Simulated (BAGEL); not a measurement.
# One shape, several levels: CHF3O (SMILES OC(F)(F)F)

Aim: a comparison of 4 runs (B3LYP/6-31G*, B3LYP/6-311+G**, PBE0/6-311+G**, RI-MP2/6-311+G**) of CHF3O. 

The results are computed with BAGEL 1.2.2.

2 further runs of the same task are left out: 2 set aside as unsound or not needed.

### 1 The system as given

CHF3O has 6 atoms, charge 0, and is taken as a singlet. As SMILES, `OC(F)(F)F`. The shape is that of a PBE0-D4/def2-TZVP optimisation.

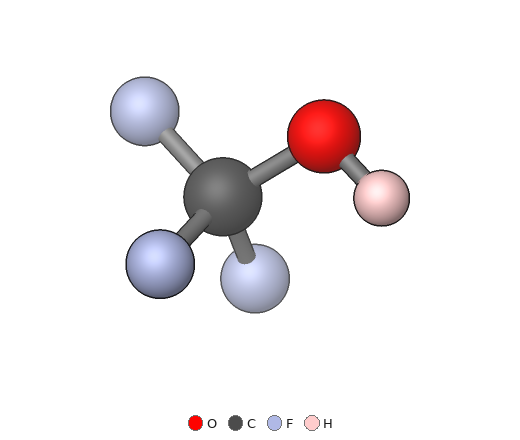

Viewed from a chosen angle; oxygen red, carbon dark grey, fluorine light blue, hydrogen pink.

### 2 A single-point energy at B3LYP/6-31G(d) (density fitting with qzvpp-jkfit, spherical functions) (run 1)

File calc.json:

```json
{ "bagel": [

{
  "title": "molecule",
  "basis": "6-31gs.json",
  "df_basis": "qzvpp-jkfit",
  "angstrom": "true",
  "geometry": [
    { "atom": "O", "xyz": [      -0.272600,       0.227700,       1.031400 ] },
    { "atom": "C", "xyz": [       0.125200,      -0.213300,      -0.170600 ] },
    { "atom": "F", "xyz": [      -0.888500,      -0.292300,      -1.043300 ] },
    { "atom": "F", "xyz": [       0.648600,      -1.415600,      -0.023800 ] },
    { "atom": "F", "xyz": [       1.044300,       0.587700,      -0.726600 ] },
    { "atom": "H", "xyz": [      -0.657000,       1.105900,       0.933000 ] }
  ]
},

{ "title": "ks", "xc_func": "b3lyp" },

{ "title": "print", "file": "orbitals.molden", "orbitals": "true" }

]}
```

The basis set 6-31G* is read from a file made from the Basis Set Exchange's data (not shown).

Command:

```
$ BAGEL_NUM_THREADS=1 BAGEL calc.json > calc.out
```

What it wrote:

```text
* using 1 threads per process

  ===============================================================
  ===============================================================

  *** Geometry ***

  { "atom" : "O", "xyz" : [     -0.515139,      0.430291,      1.949064 ] },
  { "atom" : "C", "xyz" : [      0.236594,     -0.403079,     -0.322387 ] },
  { "atom" : "F", "xyz" : [     -1.679022,     -0.552367,     -1.971551 ] },
  { "atom" : "F", "xyz" : [      1.225676,     -2.675096,     -0.044975 ] },
  { "atom" : "F", "xyz" : [      1.973441,      1.110592,     -1.373075 ] },
  { "atom" : "H", "xyz" : [     -1.241550,      2.089848,      1.763114 ] },

  Number of auxiliary basis functions:      401

  Since a DF basis is specified, we compute 2- and 3-index integrals:
    o Being stored without compression. Storage requirement is 0.017 GB

  Number of basis functions:       72
  Number of electrons      :       42

    * METHOD: MOLECULE                             0.15

  *** Kohn-Sham DFT ***

    * Removing 10943 points whose weight is below 1.00e-10
    * Grid points: 78493

  === Nuclear Repulsion ===
   206.3720189664

       - DIIS with orbital gradients will be used.

  === KS iteration (b3lyp / 6-31gs.json) ===
      0       -378.15641072          0.15612735           0.22
      1       -301.76755702          0.33256505           0.21
      2       -370.16989616          0.18336151           0.21
      3       -397.56210858          0.18923090           0.21
      4       -407.48746945          0.11207568           0.21
      5       -407.43813959          0.11326691           0.21
      6       -412.43766331          0.05536135           0.21
      7       -413.02703314          0.03415385           0.21
      8       -413.43537836          0.00615119           0.21
      9       -413.44933460          0.00284039           0.21
     10       -413.45223579          0.00078465           0.21
     11       -413.45237987          0.00034579           0.21
     12       -413.45241267          0.00005598           0.21
     13       -413.45241340          0.00003286           0.21
     14       -413.45241373          0.00000697           0.21
     15       -413.45241374          0.00000281           0.21
     16       -413.45241375          0.00000056           0.21
     17       -413.45241375          0.00000018           0.21
     18       -413.45241375          0.00000008           0.21
     19       -413.45241375          0.00000002           0.21
     20       -413.45241375          0.00000001           0.21
     21       -413.45241375          0.00000000           0.21
    * SCF iteration converged.

    * Permanent dipole moment:
           (    0.335182,    -0.675405,    -0.165634) a.u.

    * METHOD: KS                                   4.98

    * METHOD: PRINT                                0.01

  ===============================================================
```

Run time: 5.4 s. Hardware: 1 thread of Arm Neoverse V1, shared host; peak memory 0.29 GiB.

### 3 The energy at B3LYP/6-311+G(d,p) (density fitting with qzvpp-jkfit) (run 2)

File dft.json:

```json
{ "bagel" : [

{
  "title" : "molecule",
  "basis" : "6-311+gss.json",
  "df_basis" : "qzvpp-jkfit",
  "angstrom" : "true",
  "geometry" : [
    { "atom" : "O", "xyz" : [   -0.272600,    0.227700,    1.031400 ] },
    { "atom" : "C", "xyz" : [    0.125200,   -0.213300,   -0.170600 ] },
    { "atom" : "F", "xyz" : [   -0.888500,   -0.292300,   -1.043300 ] },
    { "atom" : "F", "xyz" : [    0.648600,   -1.415600,   -0.023800 ] },
    { "atom" : "F", "xyz" : [    1.044300,    0.587700,   -0.726600 ] },
    { "atom" : "H", "xyz" : [   -0.657000,    1.105900,    0.933000 ] }
  ]
},
{ "title" : "ks", "xc_func" : "b3lyp" },
{ "title" : "print", "file" : "orbitals.molden", "orbitals" : "true" }

]}
```

The basis set 6-311+G** is read from a file made from the Basis Set Exchange's data (not shown).

Command:

```
$ BAGEL_NUM_THREADS=1 BAGEL dft.json > dft.out
```

What it wrote:

```text
* using 1 threads per process

  ===============================================================
  ===============================================================

  *** Geometry ***

  { "atom" : "O", "xyz" : [     -0.515139,      0.430291,      1.949064 ] },
  { "atom" : "C", "xyz" : [      0.236594,     -0.403079,     -0.322387 ] },
  { "atom" : "F", "xyz" : [     -1.679022,     -0.552367,     -1.971551 ] },
  { "atom" : "F", "xyz" : [      1.225676,     -2.675096,     -0.044975 ] },
  { "atom" : "F", "xyz" : [      1.973441,      1.110592,     -1.373075 ] },
  { "atom" : "H", "xyz" : [     -1.241550,      2.089848,      1.763114 ] },

  Number of auxiliary basis functions:      401

  Since a DF basis is specified, we compute 2- and 3-index integrals:
    o Being stored without compression. Storage requirement is 0.043 GB

  Number of basis functions:      116
  Number of electrons      :       42

    * METHOD: MOLECULE                             0.20

  *** Kohn-Sham DFT ***

    * Removing 10943 points whose weight is below 1.00e-10
    * Grid points: 78493

  === Nuclear Repulsion ===
   206.3720189664

       - DIIS with orbital gradients will be used.

  === KS iteration (b3lyp / 6-311+gss.json) ===
      0       -348.03037483          0.27919844           0.36
      1       -272.48951033          0.21587844           0.34
      2       -361.98596174          0.21211848           0.35
      3       -392.38412978          0.14550133           0.34
      4       -406.29077511          0.11740481           0.34
      5       -405.31164968          0.12894760           0.35
      6       -405.17188324          0.13000162           0.34
      7       -339.76471783          0.24680093           0.35
      8       -412.58228049          0.05256129           0.35
      9       -413.38191887          0.02636812           0.34
     10       -413.58533544          0.00762995           0.35
     11       -413.60475420          0.00227581           0.34
     12       -413.60652374          0.00071519           0.34
     13       -413.60670301          0.00016075           0.34
     14       -413.60670846          0.00009954           0.34
     15       -413.60671136          0.00003460           0.34
     16       -413.60671174          0.00001193           0.34
     17       -413.60671179          0.00000184           0.34
     18       -413.60671179          0.00000109           0.35
     19       -413.60671179          0.00000030           0.35
     20       -413.60671179          0.00000008           0.34
     21       -413.60671179          0.00000006           0.34
     22       -413.60671179          0.00000001           0.34
     23       -413.60671179          0.00000001           0.35
    * SCF iteration converged.

    * Permanent dipole moment:
           (    0.354531,    -0.696277,    -0.225657) a.u.

    * METHOD: KS                                   8.75

    * METHOD: PRINT                                0.03

  ===============================================================
```

Run time: 9.3 s. Hardware: 1 thread of Arm Neoverse V1, shared host; peak memory 0.43 GiB.

Run 3 isn't shown in full; the table further down has it.

### 4 A single-point energy at RI-MP2/6-311+G(d,p) (density fitting with qzvpp-jkfit) (run 4)

File mp2.json:

```json
{ "bagel" : [

{
  "title" : "molecule",
  "basis" : "6-311+gss.json",
  "df_basis" : "qzvpp-jkfit",
  "angstrom" : true,
  "geometry" : [
    { "atom" : "O", "xyz" : [   -0.272600,    0.227700,    1.031400 ] },
    { "atom" : "C", "xyz" : [    0.125200,   -0.213300,   -0.170600 ] },
    { "atom" : "F", "xyz" : [   -0.888500,   -0.292300,   -1.043300 ] },
    { "atom" : "F", "xyz" : [    0.648600,   -1.415600,   -0.023800 ] },
    { "atom" : "F", "xyz" : [    1.044300,    0.587700,   -0.726600 ] },
    { "atom" : "H", "xyz" : [   -0.657000,    1.105900,    0.933000 ] }
  ]
},
{
  "title" : "hf"
},
{
  "title" : "mp2",
  "ncore" : 5
}

]}
```

The basis set 6-311+G** is read from a file made from the Basis Set Exchange's data (not shown).

Command:

```
$ BAGEL_NUM_THREADS=1 BAGEL mp2.json > mp2.out
```

What it wrote:

```text
* using 1 threads per process

  ===============================================================
  ===============================================================

  *** Geometry ***

  { "atom" : "O", "xyz" : [     -0.515139,      0.430291,      1.949064 ] },
  { "atom" : "C", "xyz" : [      0.236594,     -0.403079,     -0.322387 ] },
  { "atom" : "F", "xyz" : [     -1.679022,     -0.552367,     -1.971551 ] },
  { "atom" : "F", "xyz" : [      1.225676,     -2.675096,     -0.044975 ] },
  { "atom" : "F", "xyz" : [      1.973441,      1.110592,     -1.373075 ] },
  { "atom" : "H", "xyz" : [     -1.241550,      2.089848,      1.763114 ] },

  Number of auxiliary basis functions:      401

  Since a DF basis is specified, we compute 2- and 3-index integrals:
    o Being stored without compression. Storage requirement is 0.043 GB

  Number of basis functions:      116
  Number of electrons      :       42

    * METHOD: MOLECULE                             0.20

  *** RHF ***

  === Nuclear Repulsion ===
   206.3720189664

      * DIIS with orbital gradients will be used.

  === RHF iteration (6-311+gss.json) ===
      0       -411.35819821          0.03214103           0.07
      1       -411.63848455          0.02074764           0.07
      2       -411.77063223          0.00159639           0.07
      3       -411.77229751          0.00052110           0.07
      4       -411.77243582          0.00011290           0.07
      5       -411.77244577          0.00005238           0.07
      6       -411.77244699          0.00001640           0.07
      7       -411.77244715          0.00000261           0.07
      8       -411.77244716          0.00000117           0.07
      9       -411.77244716          0.00000034           0.07
     10       -411.77244716          0.00000010           0.07
     11       -411.77244716          0.00000004           0.07
     12       -411.77244716          0.00000002           0.07
     13       -411.77244716          0.00000000           0.07
    * SCF iteration converged.

    * Permanent dipole moment:
           (    0.378039,    -0.742426,    -0.240765) a.u.

    * METHOD: HF                                   1.09

  *** RHF ***

  === Nuclear Repulsion ===
   206.3720189664

      * DIIS with orbital gradients will be used.

  === RHF iteration (6-311+gss.json) ===
      0       -411.77244716          0.00000000           0.06
    * SCF iteration converged.

    * Permanent dipole moment:
           (    0.378039,    -0.742426,    -0.240765) a.u.

  === DF-MP2 calculation ===

    * freezing 5 orbitals
    * 3-index integral transformation done
    * assembly done

      MP2 correlation energy:   -0.9540812504      0.08

      MP2 total energy:       -412.7265284081

    * METHOD: MP2                                  0.22

  ===============================================================
```

It took 1.7 s on 1 thread of Arm Neoverse V1, shared host; peak memory 0.13 GiB.

### 5 The series

```
run                                                                 level  frozen core orbitals  energy (Eh)  dipole moment (D)  HOMO energy (eV)  LUMO energy (eV)  wall time
  1  B3LYP/6-31G* (density fitting with qzvpp-jkfit, spherical functions)                     –  -413.452414               1.96             -9.71              1.51      5.4 s
  2                    B3LYP/6-311+G** (density fitting with qzvpp-jkfit)                     –  -413.606712               2.07            -10.43             -0.44      9.3 s
  3                     PBE0/6-311+G** (density fitting with qzvpp-jkfit)                     –  -413.205258               2.07            -10.71             -0.05      8.4 s
  4                   RI-MP2/6-311+G** (density fitting with qzvpp-jkfit)                     5  -412.726528                  –                 –                 –      1.7 s
```

### 6 Summary of results

```
                                          quantity          value
                               run 4: total energy  -412.72653 Eh
run 4: correlation energy (5 core orbitals frozen)     -954.1 mEh
```

In words: Over runs 1, 2, 3 the dipole moment (its size) runs from 1.96 D (B3LYP/6-31G*) to 2.07 D (PBE0/6-311+G**). The two ends differ in method and basis. Over runs 1, 2, 3 the HOMO–LUMO gap runs from 10.00 eV (B3LYP/6-311+G**) to 11.22 eV (B3LYP/6-31G*). Totals of different functionals can't be ranked against each other. All runs together took 25 s, the longest 9.3 s.
